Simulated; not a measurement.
## How Ni(110) screens a field

Where does the screening charge of Ni(110) sit?

Program: an electronic-structure code. Level of theory: plane-wave DFT, PBE, built-in PAW. Results are calculated unless marked as measured.

**1. Starting point**

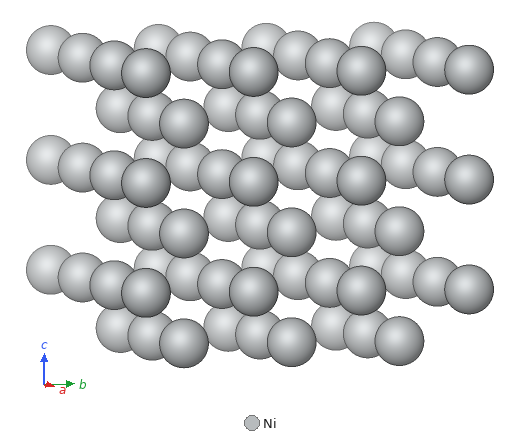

Start, viewed from the side, with the c axis up; nickel light grey. 3×3×1 cells are drawn. Some periodic images of atoms are drawn too.

The cell holds 6 atoms: 6 Ni. Cell: a = 3.520 Å, b = 2.489 Å, c = 24.223 Å, α = 90.0°, β = 90.0°, γ = 90.0°. Vacuum lies along c.

**2. Single point, field 0**

A sawtooth potential applies the field, turning back in the middle of the vacuum. With the dipole correction the typed value is the field outside the slab. The induced dipole is small, so the SCF threshold is tight.

File input.yaml:

```yaml
crystal:
  lattice:
    - [3.52, 0.0, 0.0]
    - [0.0, 2.4890158698, 0.0]
    - [0.0, 0.0, 24.2225396744]
  atoms:
    - { symbol: Ni, position: [0.5, 0.5, 0.3715547635], spin: 0.7 }
    - { symbol: Ni, position: [0.0, 0.0, 0.4229328581], spin: 0.7 }
    - { symbol: Ni, position: [0.5, 0.5, 0.4743109527], spin: 0.7 }
    - { symbol: Ni, position: [0.0, 0.0, 0.5256890473], spin: 0.7 }
    - { symbol: Ni, position: [0.5, 0.5, 0.5770671419], spin: 0.7 }
    - { symbol: Ni, position: [0.0, 0.0, 0.6284452365], spin: 0.7 }
magnetization:
  spin_polarized: true
kpoints:
  mp_grid: { grid: [14, 20, 1] }
hamiltonian:
  xc: pbe
scf:
  occupations: { method: fermi_dirac, width: 0.1 }
  convergence: { dr2_threshold: 1.0e-10 }
efield:
  axis: 3
  dipole_correction: true
  ramp_position: 0.97
  ramp_width: 0.06
  amplitude: 0
output:
  forces: true
  write_potential: true
  write_density: true
  volumetric_format: npy
```

Command:

```
> dft run input.yaml --threads 4 --pin off --max-ram 6144MiB --backend cpu --events-out ev --progress --plain --runs-dir out
```

Numbers of over 12 decimals in the logs are rounded to 6 here.

Output:

```text
Engine: dft, aarch64-unknown-linux-gnu
Pseudopotentials: kind: paw
Pseudopotential: Ni, paw, valence charge 18, recommended cutoff 420 eV (normal), Ni.paw
Functional definition: PBE
  parameter kappa = 0.804
  parameter beta = 0.066725
  exchange = pbe_x(kappa = kappa, mu = beta*pi^2/3)
  correlation = pbe_c(beta = beta)
Crystal: 6 atoms, lattice volume = 212.222 Å³
Basis set: ecut = 420 eV, 4127 PW (Γ), exchange–correlation on 48×36×324 points (8 copies of the dense FFT grid, shifted against one another)
Bands: 68, of which v1, the nominal top of the filled ones, is band 54 counted from 1 (53 counted from 0)
Symmetry: 4 space group operations
k-points: 88 of 280
Non-local potential: Ni, projectors of the file, l = 0: 3, l = 1: 2, l = 2: 3, l = 3: 1
PAW form: soft (Blöchl's): semilocal exchange-correlation on the pseudo side does not see the compensation charge
PAW one-centre angular grid: Ni, 590 points (default); XC on 64 Gauss nodes
Initial density: superposition of atomic densities (neutral atoms: chi_scale 0, normalization atom)
Starting moments: Σ|m| = 4.2 μB on 6 of 6 sites
Initial wavefunctions: pseudopotential atomic-orbital guess
Functional: x = pbe(κ = 0.804, μ = 0.219515), c = pbe(β = 0.066725)
SCF iter   1: F=—  HF=-35030.486242 eV  |F-HF|=—  |Δ(HF+E_count)|=         —  Δρ=3.32e-2 (↑2.49e-2 ↓3.32e-2)  dr2=6.77e0  dr2_m=1.27e0  M=5.107 μB ∫|m|=5.353 μB  β_m=1.00  ethr=3.10e-3  p=0.000 e·Å  D=5.27e-13 V/Å  ΔV_dip=-0.00 eV  dr2_dipole=1.35e-9  V_vac-E_F(+/−)=7.04/7.04 eV  ⟨swp⟩=10.6  Hψ=61562  notcnv=0  defer=259
Mixer restart at iter 1: flushing history
efield: sawtooth ramp at fractional position 0.9700 (set: `efield.ramp_position`, or a place that a band, a saddle search or an elastic batch's reference lends), width 0.0600; the density the first Hamiltonian is built on has a dipole p = 0.000 e·Å; the dipole correction subtracts the counter field D = 5.27e-13 V/Å, which shifts the + side's vacuum level by -0.00 eV against the − side's; the planar-averaged density in the ramp window peaks in size at 6.8e-6 e/Å³
preconditioner: auto → LDOS  [metal: Δε(μ)=0.002 eV  Ē_g=7.159 eV  σ=0.100 eV  W_gap=0.00  n_scr=44 (ndim 8)  ℏωp=19.7 eV  f_vac=0.619  D(μ)=11.90/eV (n_scr^D=116)]
spin=Collinear: LDOS preconditioning applied to the charge; magnetization (m = ρ↑ − ρ↓) channel mixes plain (no charge-response kernel on spin).
SCF iter   2: F=—  HF=-35030.882487 eV  |F-HF|=—  |Δ(HF+E_count)|=   3.96e-1  Δρ=1.38e-2 (↑1.25e-2 ↓1.38e-2)  dr2=1.63e0  dr2_m=1.60e-2  M=4.810 μB ∫|m|=5.281 μB  β_m=0.31  ethr=3.10e-3  p=0.001 e·Å  D=4.55e-4 V/Å  ΔV_dip=-0.01 eV  dr2_dipole=1.04e-4  V_vac-E_F(+/−)=5.97/5.99 eV  ⟨swp⟩=2.7  Hψ=20591  notcnv=0  defer=560
density mixer auto → msr1: a metal under ldos (density of states about μ 3.57 of a free-electron gas's, 44 screened modes)
SCF iter   3: F=—  HF=-35033.070314 eV  |F-HF|=—  |Δ(HF+E_count)|=    2.19e0  Δρ=8.96e-3 (↑5.43e-3 ↓8.96e-3)  dr2=3.43e-1  dr2_m=4.84e-2  M=4.707 μB ∫|m|=5.209 μB  β_m=0.45  ethr=1.51e-3  p=0.000 e·Å  D=3.44e-4 V/Å  ΔV_dip=-0.01 eV  dr2_dipole=3.05e-5  V_vac-E_F(+/−)=5.47/5.48 eV  ⟨swp⟩=2.9  Hψ=19562  notcnv=0  defer=539
SCF iter   4: F=—  HF=-35035.115241 eV  |F-HF|=—  |Δ(HF+E_count)|=    2.04e0  Δρ=1.22e-2 (↑4.52e-3 ↓1.22e-2)  dr2=2.87e-1  dr2_m=6.24e-2  M=4.377 μB ∫|m|=4.932 μB  β_m=0.58  ethr=3.18e-4  p=0.000 e·Å  D=1.77e-4 V/Å  ΔV_dip=-0.00 eV  dr2_dipole=5.72e-6  V_vac-E_F(+/−)=4.95/4.95 eV  ⟨swp⟩=2.9  Hψ=19769  notcnv=0  defer=536
SCF iter   5: F=—  HF=-35035.851923 eV  |F-HF|=—  |Δ(HF+E_count)|=   7.37e-1  Δρ=4.06e-3 (↑1.24e-3 ↓4.06e-3)  dr2=4.18e-2  dr2_m=7.71e-3  M=4.177 μB ∫|m|=4.729 μB  β_m=0.76  ethr=2.66e-4  p=0.000 e·Å  D=1.73e-4 V/Å  ΔV_dip=-0.00 eV  dr2_dipole=1.16e-5  V_vac-E_F(+/−)=4.72/4.72 eV  ⟨swp⟩=2.9  Hψ=22742  notcnv=0  defer=532
SCF iter   6: F=—  HF=-35035.918673 eV  |F-HF|=—  |Δ(HF+E_count)|=   6.68e-2  Δρ=4.82e-3 (↑2.22e-3 ↓4.82e-3)  dr2=6.32e-2  dr2_m=4.16e-3  M=4.090 μB ∫|m|=4.657 μB  β_m=0.79  ethr=3.87e-5  p=-0.000 e·Å  D=-1.31e-4 V/Å  ΔV_dip=0.00 eV  dr2_dipole=1.16e-5  V_vac-E_F(+/−)=4.61/4.61 eV  ⟨swp⟩=2.3  Hψ=22953  notcnv=0  defer=554
SCF iter   7: F=—  HF=-35035.916386 eV  |F-HF|=—  |Δ(HF+E_count)|=   2.29e-3  Δρ=1.49e-3 (↑1.28e-3 ↓1.49e-3)  dr2=1.00e-2  dr2_m=7.01e-4  M=4.072 μB ∫|m|=4.645 μB  β_m=0.66  ethr=3.87e-5  p=0.000 e·Å  D=8.90e-5 V/Å  ΔV_dip=-0.00 eV  dr2_dipole=1.59e-7  V_vac-E_F(+/−)=4.44/4.44 eV  ⟨swp⟩=2.1  Hψ=20654  notcnv=0  defer=565
SCF iter   8: F=—  HF=-35035.917182 eV  |F-HF|=—  |Δ(HF+E_count)|=   7.97e-4  Δρ=2.80e-4 (↑2.30e-4 ↓2.80e-4)  dr2=9.45e-5  dr2_m=9.41e-5  M=4.081 μB ∫|m|=4.652 μB  β_m=0.80  ethr=9.26e-6  p=-0.000 e·Å  D=-2.58e-5 V/Å  ΔV_dip=0.00 eV  dr2_dipole=7.80e-9  V_vac-E_F(+/−)=4.47/4.47 eV  ⟨swp⟩=2.0  Hψ=18462  notcnv=0  defer=555
SCF iter   9: F=—  HF=-35035.917419 eV  |F-HF|=—  |Δ(HF+E_count)|=   2.37e-4  Δρ=2.49e-4 (↑8.40e-5 ↓2.49e-4)  dr2=9.94e-5  dr2_m=3.21e-5  M=4.087 μB ∫|m|=4.659 μB  β_m=0.85  ethr=8.75e-8  p=0.000 e·Å  D=3.41e-5 V/Å  ΔV_dip=-0.00 eV  dr2_dipole=5.29e-7  V_vac-E_F(+/−)=4.48/4.48 eV  ⟨swp⟩=3.0  Hψ=26777  notcnv=0  defer=555
[...]
SCF iter  13: F=—  HF=-35035.917411 eV  |F-HF|=—  |Δ(HF+E_count)|=   5.52e-7  Δρ=1.47e-5 (↑5.79e-6 ↓1.47e-5)  dr2=6.16e-7  dr2_m=7.30e-8  M=4.085 μB ∫|m|=4.659 μB  β_m=0.87  ethr=3.28e-9  p=0.000 e·Å  D=1.31e-6 V/Å  ΔV_dip=-0.00 eV  dr2_dipole=6.38e-8  V_vac-E_F(+/−)=4.47/4.47 eV  ⟨swp⟩=2.0  Hψ=17524  notcnv=0  defer=555
SCF iter  14: F=—  HF=-35035.917411 eV  |F-HF|=—  |Δ(HF+E_count)|=   2.92e-8  Δρ=5.02e-6 (↑1.99e-6 ↓5.02e-6)  dr2=4.42e-8  dr2_m=1.25e-8  M=4.085 μB ∫|m|=4.659 μB  β_m=0.93  ethr=5.71e-10  p=0.000 e·Å  D=2.84e-7 V/Å  ΔV_dip=-0.00 eV  dr2_dipole=1.42e-11  V_vac-E_F(+/−)=4.47/4.47 eV  ⟨swp⟩=2.3  Hψ=19429  notcnv=0  defer=555
SCF iter  15: F=—  HF=-35035.917411 eV  |F-HF|=—  |Δ(HF+E_count)|=   1.66e-8  Δρ=2.59e-6 (↑1.76e-6 ↓2.59e-6)  dr2=3.18e-8  dr2_m=1.97e-9  M=4.085 μB ∫|m|=4.659 μB  β_m=0.71  ethr=4.09e-11  p=0.000 e·Å  D=1.16e-7 V/Å  ΔV_dip=-0.00 eV  dr2_dipole=1.74e-11  V_vac-E_F(+/−)=4.47/4.47 eV  ⟨swp⟩=2.7  Hψ=23159  notcnv=0  defer=555
SCF iter  16: F=—  HF=-35035.917411 eV  |F-HF|=—  |Δ(HF+E_count)|=   7.12e-9  Δρ=1.19e-6 (↑6.20e-7 ↓1.19e-6)  dr2=3.75e-9  dr2_m=3.41e-10  M=4.085 μB ∫|m|=4.659 μB  β_m=0.61  ethr=2.94e-11  p=-0.000 e·Å  D=-5.77e-7 V/Å  ΔV_dip=0.00 eV  dr2_dipole=4.21e-11  V_vac-E_F(+/−)=4.47/4.47 eV  ⟨swp⟩=2.0  Hψ=16972  notcnv=0  defer=555
SCF iter  17: F=—  HF=-35035.917411 eV  |F-HF|=—  |Δ(HF+E_count)|=  5.75e-10  Δρ=4.83e-7 (↑3.21e-7 ↓4.83e-7)  dr2=4.82e-10  dr2_m=1.23e-10  M=4.085 μB ∫|m|=4.659 μB  β_m=0.80  ethr=3.47e-12  p=-0.000 e·Å  D=-9.52e-8 V/Å  ΔV_dip=0.00 eV  dr2_dipole=1.35e-11  V_vac-E_F(+/−)=4.47/4.47 eV  ⟨swp⟩=2.0  Hψ=17206  notcnv=0  defer=555
SCF iter  18: F=—  HF=-35035.917411 eV  |F-HF|=—  |Δ(HF+E_count)|=  7.49e-10  Δρ=2.42e-7 (↑1.08e-7 ↓2.42e-7)  dr2=1.33e-10  dr2_m=1.80e-11  M=4.085 μB ∫|m|=4.659 μB  β_m=0.82  ethr=1.00e-12  p=-0.000 e·Å  D=-1.15e-7 V/Å  ΔV_dip=0.00 eV  dr2_dipole=4.57e-13  V_vac-E_F(+/−)=4.47/4.47 eV  ⟨swp⟩=2.0  Hψ=16879  notcnv=0  defer=555
SCF iter  19: F=—  HF=-35035.917411 eV  |F-HF|=—  |Δ(HF+E_count)|=  6.55e-11  Δρ=1.66e-7 (↑9.43e-8 ↓1.66e-7)  dr2=7.73e-11  dr2_m=5.67e-12  M=4.085 μB ∫|m|=4.659 μB  β_m=0.73  ethr=1.00e-12  p=0.000 e·Å  D=6.94e-8 V/Å  ΔV_dip=-0.00 eV  dr2_dipole=9.09e-13  V_vac-E_F(+/−)=4.47/4.47 eV  ⟨swp⟩=1.0  Hψ=12083  notcnv=0  defer=555
iter 20 met the thresholds in force, and the SCF goes on: an eigenvalue changes by 0.06 meV, over its tolerance of 0.05 meV (output.eigenvalues, Limitations)
SCF iter  20: F=-35035.917411 eV  HF=-35035.917411 eV  |F-HF|=3.64e-11  |Δ(HF+E_count)|=  2.11e-10  Δρ=6.88e-8 (↑3.87e-8 ↓6.88e-8)  dr2=3.34e-11  dr2_m=1.72e-12  M=4.085 μB ∫|m|=4.659 μB  β_m=0.67  ethr=1.00e-12  p=-0.000 e·Å  D=-8.89e-9 V/Å  ΔV_dip=0.00 eV  dr2_dipole=8.73e-12  V_vac-E_F(+/−)=4.47/4.47 eV  ⟨swp⟩=16.1  Hψ=77703  notcnv=0
SCF iter  21: F=-35035.917411 eV  HF=-35035.917411 eV  |F-HF|=2.91e-10  |Δ(HF+E_count)|=  8.00e-11  Δρ=3.37e-8 (↑1.35e-8 ↓3.37e-8)  dr2=5.06e-12  dr2_m=4.94e-13  M=4.085 μB ∫|m|=4.659 μB  ethr=1.00e-12  p=0.000 e·Å  D=2.50e-10 V/Å  ΔV_dip=-0.00 eV  dr2_dipole=8.41e-13  V_vac-E_F(+/−)=4.47/4.47 eV  ⟨swp⟩=5.9  Hψ=54118  notcnv=0
SCF 1 converged in 21 iterations: F = -35035.917411 eV  dr2 = 5.06e-12
  greatest PAW one-centre occupation: 1.001 electrons in one spin orbital (limit 2), on the Ni atom at site 0 (counted from 0), in its partial waves of l = 1
WARN: The output density's exchange-correlation potential varies sharply where the density is thin. Do not read a vacuum level from v_tot or v_xc, or from such a field of the output density. On a cell that repeats whose density bears no net charge and no dipole along the vacuum's axis use v_es (v_loc + v_h of the components); under efield.dipole_correction with no amplitude use v_es + v_field, which holds any externa [...]
SCF converged after 21 iterations
an eigenvalue changed by more than its tolerance at an iteration that met the thresholds in force, so the SCF went on 1 time: the last check found none over its tolerance
Magnetization: 4.0855 μB (56.0427 up, 51.9573 down)
Absolute magnetization: 4.6631 μB (∫|ρ↑−ρ↓|, with the PAW one-centre terms)
Spin contamination: 0.0565 ħ² per cell (⟨S²⟩ above its minimum at these occupations)
Per-site moments (μB) at R_I (Å): [(0.799600, 1.026719), (0.683847, 1.026719), (0.671328, 1.026719), (0.671328, 1.026719), (0.683847, 1.026719), (0.799600, 1.026719)]
Free energy (F): -35035.917411 eV
Harris-Foulkes:  -35035.917411 eV  (|F-HF|=2.91e-10)
Internal energy: -35035.550869 eV  (E = F + TS)
E sigma→0 (E₀):  -35035.734140 eV
Entropy (-TS):   -0.366543 eV (-61.090 meV/atom)
Fermi energy:    2.551538 eV
Dipole field:    D = 0.000001 V/Å  (p = 0.000001 e·Å, saw-weighted, corrected)
Work function:   Φ+ = 4.4652 eV   Φ− = 4.4652 eV
Levels:          The Fermi level and band energies are counted from a zero that moves with the ramp; work functions are not
--- Per-component energies (eV) ---
  E_band       = -3372.376265
  E_kinetic    = 1688.110595
  E_local      = -255204.572848  (includes V_loc(G=0)·N_el)
  E_nonlocal   = 3826.336596
  E_hartree    = 125067.749577
  E_xc         = -502.694875
  E_vxc        = -647.674216  (∫ρ·V_xc dr)
  E_paw        = -9788.591992  (= ΣΔE_a)
  E_vpaw       = -3170.078500  (= ΣTr[D̂ρ^β])
  E_aug_tail   = 0.003193  (compensation charges beyond the density's cutoff)
  E_efield     = 0.000000  (sawtooth field / dipole correction)
  E_vefield    = 0.000000  (∫n·V_field dr)
  E_ewald      = 99878.108887
  E_smearing   = -0.366543  (= −TS)
  E_closure    = -0.000000  (closes the sum)
  Σ components = -35035.917411   (vs F -35035.917411, Δ=0.00e0)
--- Forces (eV/Å), atoms counted from 1 ---
  atom   1  Ni     0.00000000     0.00000000     0.62415006
  atom   2  Ni     0.00000000     0.00000000    -0.42558536
  atom   3  Ni     0.00000000     0.00000000    -0.25270672
  atom   4  Ni     0.00000000     0.00000000     0.25270570
  atom   5  Ni     0.00000000     0.00000000     0.42558551
  atom   6  Ni     0.00000000     0.00000000    -0.62414986
  max |Σ_I F_I| component: 6.63e-7 eV/Å
--- Band table (eV; the first three rows and the last of 176) ---
  k-point 0 ↑: bands = [... 50 lower, 1.5512, 1.6707, 1.6895, 1.7932, 1.8700, 1.9276, 2.0457, 2.7436, ... 10 higher]
  k-point 1 ↑: bands = [... 50 lower, 1.5821, 1.6804, 1.6960, 1.7141, 1.9086, 1.9396, 1.9947, 2.7864, ... 10 higher]
  k-point 2 ↑: bands = [... 50 lower, 1.6139, 1.6355, 1.6664, 1.7249, 1.8790, 1.9084, 2.0087, 2.9151, ... 10 higher]
  k-point 87 ↓: bands = [... 50 lower, 2.7864, 2.7864, 2.8883, 2.8883, 3.5849, 3.5849, 5.8905, 5.8905, ... 10 higher]
```

Run time: 5.4 min. Hardware: 4 threads of Arm Neoverse N1, shared host; peak memory 1.8 GiB; 21 min of CPU time.

The column dr2 measures how far the density is from self-consistency, as an energy; F and HF (Harris–Foulkes) agree once it is small.

This step gave:

* energy at zero smearing: -35035.7341 eV
* total moment: 4.085 μB
* site moments: 0.7996, 0.6838, 0.6713, 0.6713, 0.6838, 0.7996 μB
* work function, upper face: 4.465 eV
* dipole along the normal: 1.41e-6 e·Å

Running mean over 1.245 Å of the planar mean; the ramp of the sawtooth is left out. The electron's electrostatic potential energy less the Fermi level by z:

```csv
z (Å),electron's electrostatic potential energy less the Fermi level (eV)
3,4.47
4,4.47
5,4.46
6,4.44
7,4.21
8,0.826
9,-8.98
10,-10.3
11,-10.4
12,-10.4
13,-10.4
14,-10.3
15,-9.70
16,-1.46
17,4.02
18,4.43
19,4.46
20,4.46
21,4.47
```

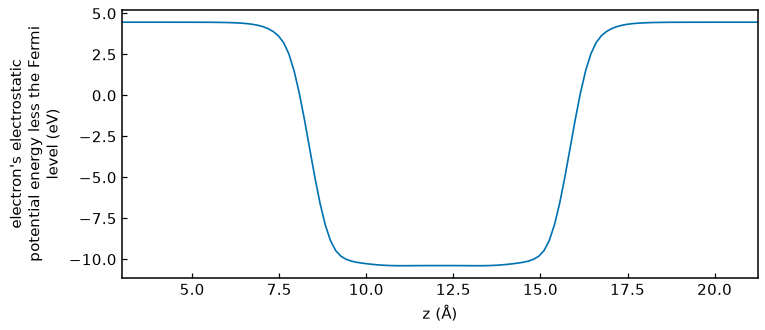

Electron's electrostatic potential energy less the Fermi level, plotted against z.

Site moment by atom:

```csv
atom,site moment (μB)
Ni1,0.800
Ni2,0.684
Ni3,0.671
Ni4,0.671
Ni5,0.684
Ni6,0.800
```

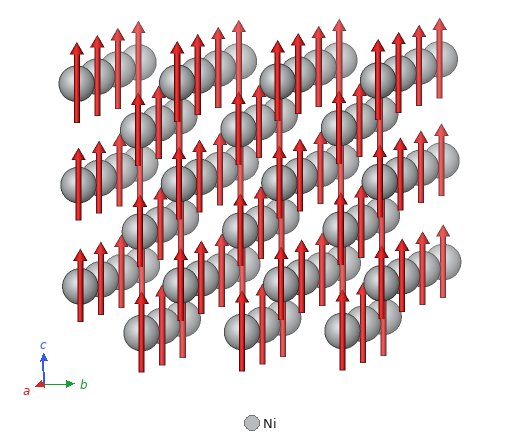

Site moment as arrows, the longest 0.800 μB. Up and down stand for the sign. Arrows give size and sign along the axis of quantisation, drawn up and down the page. 3×3×1 cells are drawn. Some periodic images of atoms are drawn too.

Force by atom:

```csv
atom,x (eV/Å),y (eV/Å),z (eV/Å),size
Ni1,0.000,0.000,0.624,0.624
Ni2,0.000,0.000,-0.426,0.426
Ni3,0.000,0.000,-0.253,0.253
Ni4,0.000,0.000,0.253,0.253
Ni5,0.000,0.000,0.426,0.426
Ni6,0.000,0.000,-0.624,0.624
```

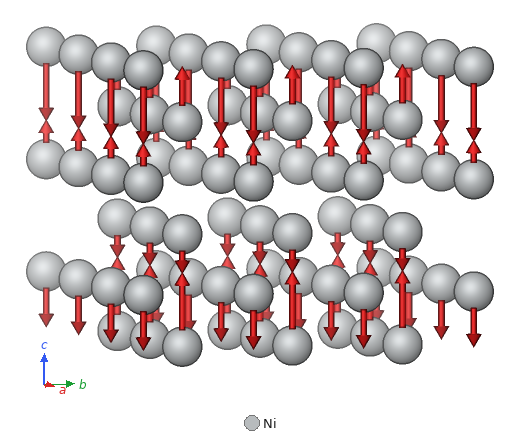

Force as arrows, the longest 0.624 eV/Å. 3×3×1 cells are drawn. Some periodic images of atoms are drawn too.

The work function of the upper face is 4.47 eV.

**3. Atoms held, field 0.05 V/Å**

input.yaml: that of step 2 with these lines changed.

```diff
@@ -26,3 +26,3 @@
   ramp_width: 0.06
-  amplitude: 0
+  amplitude: 0.05
 output:
```

Output:

```text
[...]
Crystal: 6 atoms, lattice volume = 212.222 Å³
Basis set: ecut = 420 eV, 4127 PW (Γ), exchange–correlation on 48×36×324 points (8 copies of the dense FFT grid, shifted against one another)
Bands: 68, of which v1, the nominal top of the filled ones, is band 54 counted from 1 (53 counted from 0)
Symmetry: 4 space group operations
k-points: 88 of 280
[...]
k-point 1 ↑: bands = [... 50 lower, 1.5819, 1.6802, 1.6958, 1.7139, 1.9084, 1.9394, 1.9945, 2.7862, ... 10 higher]
  k-point 2 ↑: bands = [... 50 lower, 1.6137, 1.6353, 1.6662, 1.7247, 1.8788, 1.9082, 2.0085, 2.9149, ... 10 higher]
  k-point 87 ↓: bands = [... 50 lower, 2.7862, 2.7862, 2.8877, 2.8884, 3.5846, 3.5847, 5.8900, 5.8906, ... 10 higher]
[key lines of the parts left out:]
SCF converged after 21 iterations
Magnetization: 4.0855 μB (56.0427 up, 51.9573 down)
Free energy (F): -35035.917969 eV
Fermi energy:    2.551333 eV
Dipole field:    D = 0.019020 V/Å  (p = 0.022307 e·Å, saw-weighted, corrected)
```

It took 5.1 min on 4 threads; peak memory 1.8 GiB.

The dipole is 0.0223 e·Å.

**4. Single point, field -0.05 V/Å**

input.yaml: that of step 3 with these lines changed.

```diff
@@ -26,3 +26,3 @@
   ramp_width: 0.06
-  amplitude: 0.05
+  amplitude: -0.05
 output:
```

Output:

```text
[...]
Crystal: 6 atoms, lattice volume = 212.222 Å³
Basis set: ecut = 420 eV, 4127 PW (Γ), exchange–correlation on 48×36×324 points (8 copies of the dense FFT grid, shifted against one another)
Bands: 68, of which v1, the nominal top of the filled ones, is band 54 counted from 1 (53 counted from 0)
Symmetry: 4 space group operations
k-points: 88 of 280
[...]
k-point 1 ↑: bands = [... 50 lower, 1.5819, 1.6802, 1.6958, 1.7139, 1.9084, 1.9394, 1.9945, 2.7862, ... 10 higher]
  k-point 2 ↑: bands = [... 50 lower, 1.6137, 1.6353, 1.6662, 1.7247, 1.8788, 1.9082, 2.0085, 2.9149, ... 10 higher]
  k-point 87 ↓: bands = [... 50 lower, 2.7862, 2.7862, 2.8877, 2.8884, 3.5846, 3.5847, 5.8900, 5.8906, ... 10 higher]
[key lines of the parts left out:]
SCF converged after 20 iterations
Magnetization: 4.0855 μB (56.0427 up, 51.9573 down)
Free energy (F): -35035.917969 eV
Fermi energy:    2.551333 eV
Dipole field:    D = -0.019027 V/Å  (p = -0.022316 e·Å, saw-weighted, corrected)
```

Elapsed: 4.9 min, on 4 threads; peak memory 1.8 GiB.

The dipole is -0.0223 e·Å.

**5. Atoms held, field 0.1 V/Å**

input.yaml: that of step 4 with these lines changed.

```diff
@@ -26,3 +26,3 @@
   ramp_width: 0.06
-  amplitude: -0.05
+  amplitude: 0.1
 output:
```

Output:

```text
[...]
Crystal: 6 atoms, lattice volume = 212.222 Å³
Basis set: ecut = 420 eV, 4127 PW (Γ), exchange–correlation on 48×36×324 points (8 copies of the dense FFT grid, shifted against one another)
Bands: 68, of which v1, the nominal top of the filled ones, is band 54 counted from 1 (53 counted from 0)
Symmetry: 4 space group operations
k-points: 88 of 280
[...]
k-point 1 ↑: bands = [... 50 lower, 1.5813, 1.6796, 1.6952, 1.7133, 1.9078, 1.9387, 1.9939, 2.7854, ... 10 higher]
  k-point 2 ↑: bands = [... 50 lower, 1.6131, 1.6347, 1.6655, 1.7241, 1.8781, 1.9076, 2.0079, 2.9142, ... 10 higher]
  k-point 87 ↓: bands = [... 50 lower, 2.7855, 2.7857, 2.8868, 2.8882, 3.5839, 3.5842, 5.8891, 5.8903, ... 10 higher]
[key lines of the parts left out:]
SCF converged after 21 iterations
Magnetization: 4.0855 μB (56.0427 up, 51.9573 down)
Free energy (F): -35035.919642 eV
Fermi energy:    2.550717 eV
Dipole field:    D = 0.038044 V/Å  (p = 0.044619 e·Å, saw-weighted, corrected)
```

Elapsed: 5 min, on 4 threads; peak memory 1.8 GiB; 20 min of CPU time.

The dipole is 0.0446 e·Å.

(Part 1 of 3 ends here.)

[Logs are printed without paths, hosts, clocks, repeated set-up lines and the standing remarks that a program may print on its own settings, such as how far it seeks lower states.]

[Hosts, paths, dates, database ids (printed as entryN), source tags and the programs' standing remarks are cut or masked in the printed files.]

[Maps of the electrostatic potential energy from the program leave out the sawtooth potential of an applied field or a dipole correction, so their vacuum need not be flat; planar profiles and work functions include it.]
